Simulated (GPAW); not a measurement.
# The basis that the transmission of a carbon nanotube (3, 3); one C replaced by P needs, part 2 of 2

How well does a carbon nanotube (3, 3); one C replaced by P conduct at low bias, and how far do basis and functional move the answer?

GPAW 26.7.0; GPAW LCAO, PAW setups; Landauer transmission from Green's functions with principal layers (ASE), zero bias.

So far, transmission at the Fermi level (one spin): step 2 (GPAW, szp, PBE, GPAW) 1.88; step 3 (basis sz(dzp), PBE, GPAW) 1.94; step 4 (LDA) 1.89.

## 7. Smearing 0.025: width = 0.025

Smearing helps the SCF of a metal converge, but it blurs occupations at band edges near the Fermi level.

This step: GPAW LCAO, PAW setups; Landauer transmission from Green's functions with principal layers (ASE), zero bias (GPAW 26.7.0).

File run.py:

```python
import json
import numpy as np
from ase import Atoms
from ase.transport.calculators import TransportCalculator
from gpaw import GPAW, FermiDirac
from gpaw.lcao.tools import get_lcao_hamiltonian
from scipy.linalg import eigh

# The junction with lead layers at both ends, along the third cell vector
device = Atoms(
    ['C', 'C', 'C', 'C', 'C', 'C', 'C', 'C', 'C', 'C', 'C', 'C', 'C', 'C', 'C', 'C', 'C', 'C', 'C', 'C', 'C', 'C', 'C', 'C', 'C', 'C', 'C', 'C', 'C', 'C', 'C', 'C', 'C', 'C', 'C', 'C', 'C', 'C', 'C', 'C', 'C', 'C', 'C', 'C', 'C', 'C', 'C', 'C', 'C', 'C', 'C', 'C', 'C', 'C', 'C', 'C', 'C', 'C', 'C', 'C', 'C', 'C', 'C', 'C', 'C', 'C', 'C', 'C', 'C', 'P', 'C', 'C', 'C', 'C', 'C', 'C', 'C', 'C', 'C', 'C', 'C', 'C', 'C', 'C', 'C', 'C', 'C', 'C', 'C', 'C', 'C', 'C', 'C', 'C', 'C', 'C', 'C', 'C', 'C', 'C', 'C', 'C', 'C', 'C', 'C', 'C', 'C', 'C', 'C', 'C', 'C', 'C', 'C', 'C', 'C', 'C', 'C', 'C', 'C', 'C', 'C', 'C', 'C', 'C', 'C', 'C', 'C', 'C', 'C', 'C', 'C', 'C', 'C', 'C', 'C', 'C', 'C', 'C', 'C', 'C', 'C', 'C', 'C', 'C'],
    positions=[
        [4.12267, 6.72967, 0.61488],
        [5.01700, 7.79550, 0.61488],
        [5.01700, 4.27250, 0.61488],
        [6.38720, 4.03090, 0.61488],
        [7.59213, 7.34143, 0.61488],
        [8.06800, 6.03400, 0.61488],
        [4.00000, 6.03400, 1.84463],
        [4.47587, 4.72657, 1.84463],
        [5.68080, 8.03710, 1.84463],
        [7.05100, 7.79550, 1.84463],
        [7.05100, 4.27250, 1.84463],
        [7.94534, 5.33833, 1.84463],
        [4.12267, 6.72967, 3.07439],
        [5.01700, 7.79550, 3.07439],
        [5.01700, 4.27250, 3.07439],
        [6.38720, 4.03090, 3.07439],
        [7.59213, 7.34143, 3.07439],
        [8.06800, 6.03400, 3.07439],
        [4.00000, 6.03400, 4.30415],
        [4.47587, 4.72657, 4.30415],
        [5.68080, 8.03710, 4.30415],
        [7.05100, 7.79550, 4.30415],
        [7.05100, 4.27250, 4.30415],
        [7.94534, 5.33833, 4.30415],
        [4.12267, 6.72967, 5.53390],
        [5.01700, 7.79550, 5.53390],
        [5.01700, 4.27250, 5.53390],
        [6.38720, 4.03090, 5.53390],
        [7.59213, 7.34143, 5.53390],
        [8.06800, 6.03400, 5.53390],
[... 108 atom lines left out ...]
        [4.00000, 6.03400, 28.89927],
        [4.47587, 4.72657, 28.89927],
        [5.68080, 8.03710, 28.89927],
        [7.05100, 7.79550, 28.89927],
        [7.05100, 4.27250, 28.89927],
        [7.94534, 5.33833, 28.89927]],
    cell=[[12.068, 0.0, 0.0], [0.0, 12.068, 0.0], [0.0, 0.0, 29.51415]],
    pbc=True)

# One principal layer of the lead: the first 36 atoms of the device
lead = Atoms(
    ['C', 'C', 'C', 'C', 'C', 'C', 'C', 'C', 'C', 'C', 'C', 'C', 'C', 'C', 'C', 'C', 'C', 'C', 'C', 'C', 'C', 'C', 'C', 'C', 'C', 'C', 'C', 'C', 'C', 'C', 'C', 'C', 'C', 'C', 'C', 'C'],
    positions=[
        [4.12267, 6.72967, 0.61488],
        [5.01700, 7.79550, 0.61488],
        [5.01700, 4.27250, 0.61488],
        [6.38720, 4.03090, 0.61488],
        [7.59213, 7.34143, 0.61488],
        [8.06800, 6.03400, 0.61488],
        [4.00000, 6.03400, 1.84463],
        [4.47587, 4.72657, 1.84463],
        [5.68080, 8.03710, 1.84463],
        [7.05100, 7.79550, 1.84463],
        [7.05100, 4.27250, 1.84463],
        [7.94534, 5.33833, 1.84463],
        [4.12267, 6.72967, 3.07439],
        [5.01700, 7.79550, 3.07439],
        [5.01700, 4.27250, 3.07439],
        [6.38720, 4.03090, 3.07439],
        [7.59213, 7.34143, 3.07439],
        [8.06800, 6.03400, 3.07439],
        [4.00000, 6.03400, 4.30415],
        [4.47587, 4.72657, 4.30415],
        [5.68080, 8.03710, 4.30415],
        [7.05100, 7.79550, 4.30415],
        [7.05100, 4.27250, 4.30415],
        [7.94534, 5.33833, 4.30415],
        [4.12267, 6.72967, 5.53390],
        [5.01700, 7.79550, 5.53390],
        [5.01700, 4.27250, 5.53390],
        [6.38720, 4.03090, 5.53390],
        [7.59213, 7.34143, 5.53390],
        [8.06800, 6.03400, 5.53390],
        [4.00000, 6.03400, 6.76366],
        [4.47587, 4.72657, 6.76366],
        [5.68080, 8.03710, 6.76366],
        [7.05100, 7.79550, 6.76366],
        [7.05100, 4.27250, 6.76366],
        [7.94534, 5.33833, 6.76366]],
    cell=[[12.068, 0.0, 0.0], [0.0, 12.068, 0.0], [0.0, 0.0, 7.37854]],
    pbc=True)

settings = dict(mode='lcao', basis='szp(dzp)', xc='PBE', h=0.2,
                occupations=FermiDirac(0.025), maxiter=250,
                mixer=dict(beta=0.1, nmaxold=8, weight=100.0),
                convergence=dict(density=0.0001))
energies = np.arange(-2, 2 + 1e-9, 0.05)
eta = 0.0001
n1, n2 = 1, 1
# k and -k transmit alike, so half of the mesh across the current serves
mesh = [(i, j) for i in range(n1) for j in range(n2) if (i, j) <= (-i % n1, -j % n2)]
weights = np.array([1 if (i, j) == (-i % n1, -j % n2) else 2 for i, j in mesh]) / (n1 * n2)

# [... helper functions left out ...]
fermi_lead = ground_state(lead, (1, 1, 15), 'lead.txt')
fermi_device = ground_state(device, (1, 1, 3), 'device.txt')
# [... loop over the mesh left out, but for ...]
        # Shift the lead onto the potential of the device's first layer
        shift = ((H[:, 0, 0] - H0[:, 0, 0]) / S0[0, 0]).real.mean()
# [...]
kT = 8.617333e-5 * 300
bias = [0.1, 0.2, 0.5, 1.0, 1.5, 2.0]
# [... integrals and printing left out ...]
```

The run is started by

```bash
$ OMP_NUM_THREADS=1 OPENBLAS_NUM_THREADS=1 python run.py
```

Log:

```text
basis functions: device 1296, principal layer 324
Fermi level: lead -2.5822 eV, device -2.4467 eV; lead shifted by -0.0266 eV
largest coupling past the next layer 3.14e-15 eV, largest misfit of the first layer 0.029 eV
  E-E_F (eV)   T (one spin)  [channel counts left out]
    -2.000    9.9686e-01
    -1.950    9.9677e-01
    -1.900    9.9672e-01
    -1.850    9.9671e-01
    -1.800    9.9674e-01
    -1.750    9.9683e-01
    -1.700    9.9699e-01
    -1.650    9.9726e-01
    -1.600    9.9772e-01
    -1.550    9.9845e-01
    -1.500    9.9777e-01
    -1.450    9.0334e-01
    -1.400    9.8651e-01
    -1.350    9.9132e-01
    -1.300    9.9302e-01
    -1.250    1.2838e+00
[...]
1.650    4.6465e+00
     1.700    4.6590e+00
     1.750    4.6699e+00
     1.800    4.6803e+00
     1.850    4.6902e+00
     1.900    4.6997e+00
     1.950    4.7088e+00
     2.000    4.7175e+00
conductance at 300 K: 1.8533 G0 a cell; thermopower 1.373 uV/K
current from the zero-bias T(E) at 0.1 V: 14.35 uA
current from the zero-bias T(E) at 0.2 V: 28.651 uA
current from the zero-bias T(E) at 0.5 V: 70.779 uA
current from the zero-bias T(E) at 1.0 V: 130.72 uA
current from the zero-bias T(E) at 1.5 V: 195.1 uA
current from the zero-bias T(E) at 2.0 V: 299.62 uA
```

Elapsed: 18 min, on 1 thread of Arm Neoverse V2, shared host; peak memory 2.4 GiB.

This step gave:

```
conductance                                    : 1.853 G₀
largest coupling past the next principal layer : 3.14e-15 eV
largest misfit of the first principal layer    : 0.02929 eV
shift that aligns the lead                     : -0.02665 eV
transmission at the Fermi level (one spin)     : 1.860
```

One spin. The transmission, zone mean by energy, zero at the Fermi level:

| energy (eV) | transmission, zone mean |
| --- | --- |
| -2.0000 | 0.997 |
| -1.7500 | 0.997 |
| -1.5000 | 0.998 |
| -1.2500 | 1.28 |
| -1.0000 | 1.88 |
| -0.7500 | 1.91 |
| -0.5500 | 1.92 |
| -0.5000 | 1.92 |
| -0.2500 | 1.91 |
| 0.0000 | 1.86 |
| 0.2500 | 1.65 |
| 0.5000 | 1.14 |
| 0.7500 | 1.78 |
| 1.0000 | 4.36 |
| 1.2500 | 4.50 |
| 1.5000 | 4.61 |
| 1.7500 | 4.67 |
| 2.0000 | 4.72 |

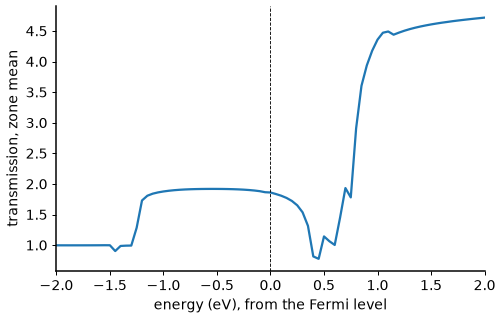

Transmission, zone mean against energy.

Not self-consistent under bias; the bias window is split evenly. Current through one cell, from the zero-bias transmission against bias:

| bias (V) | current through one cell, from the zero-bias transmission (μA) |
| --- | --- |
| 0.100 | 14.3 |
| 0.200 | 28.7 |
| 0.500 | 70.8 |
| 1.000 | 131 |
| 1.500 | 195 |
| 2.000 | 300 |

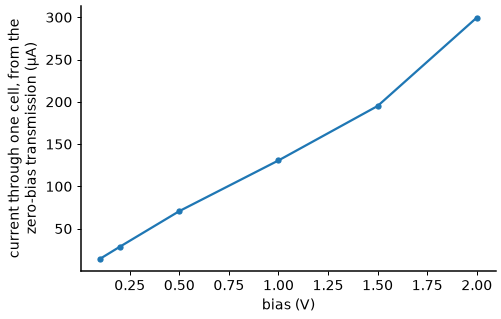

Current through one cell, from the zero-bias transmission against bias.

Transmission of the three most open eigenchannels against energy, zero at the Fermi level:

| energy (eV) | channel 1 | channel 2 | channel 3 |
| --- | --- | --- | --- |
| -2.000 | 0.997 | 3.8e-12 | 2.9e-12 |
| -1.800 | 0.997 | 0 | 0 |
| -1.600 | 0.998 | 0 | 0 |
| -1.400 | 0.987 | 1.3e-11 | 0 |
| -1.200 | 0.991 | 0.739 | 0 |
| -1.000 | 0.987 | 0.890 | 0 |
| -0.800 | 0.982 | 0.928 | 0 |
| -0.600 | 0.977 | 0.942 | 0 |
| -0.400 | 0.972 | 0.945 | 0 |
| -0.200 | 0.964 | 0.937 | 0 |
| 0.000 | 0.947 | 0.913 | 0 |
| 0.200 | 0.886 | 0.836 | 1.1e-12 |
| 0.400 | 0.626 | 0.189 | 7.7e-10 |
| 0.600 | 0.993 | 0.00997 | 8.5e-8 |
| 0.800 | 0.998 | 0.704 | 0.530 |
| 1.000 | 0.998 | 0.960 | 0.933 |
| 1.200 | 0.998 | 0.985 | 0.968 |
| 1.400 | 0.998 | 0.991 | 0.978 |
| 1.600 | 0.999 | 0.994 | 0.983 |
| 1.800 | 0.999 | 0.994 | 0.987 |
| 2.000 | 0.998 | 0.993 | 0.989 |

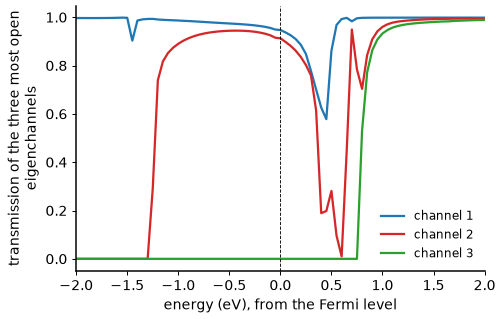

Transmission of the three most open eigenchannels against energy.

The conductance, 1.85 G₀, lies 0.9 % below that of the szp run.

## 8. Results

```json
{
 "conductance": "1.87 G₀",
 "transmission at the Fermi level, mean of the spins": "1.88",
 "thermopower": "about 0 (under 1.5 μV/K)"
}
```

What this shows: In the szp basis the junction conducts 1.87 G₀ at 300 K, with T = 1.88 a spin at the Fermi level; the sz basis reaches that conductance within 10 %. At the Fermi level two eigenchannels carry the current (0.95 and 0.93). Measured against the first run (szp), the nearest curve is that of szp-LDA (r.m.s. 0.12) and the farthest that of sz (1.1). Over the compared runs wall time goes from 193 s (sz) to 1092 s (szp), on a shared host. The geometry was built from estimated bond lengths and not relaxed, so the numbers describe this model structure. The run had no spin polarisation, so a magnetic state, which chains and small molecules with open shells often have, wasn't tested. The currents use the zero-bias T(E) throughout, which holds only while the bias is small against the distance to the nearest feature. The energy step is wider than the thermal energy, so the conductance and thermopower rest on interpolation of T(E).

[Logs are printed without paths, hosts, clocks, repeated set-up lines and the standing remarks that a program may print on its own settings, such as how far it seeks lower states.]

[Hosts, paths, dates, database ids (printed as entryN), source tags and the programs' standing remarks are cut or masked in the printed files.]
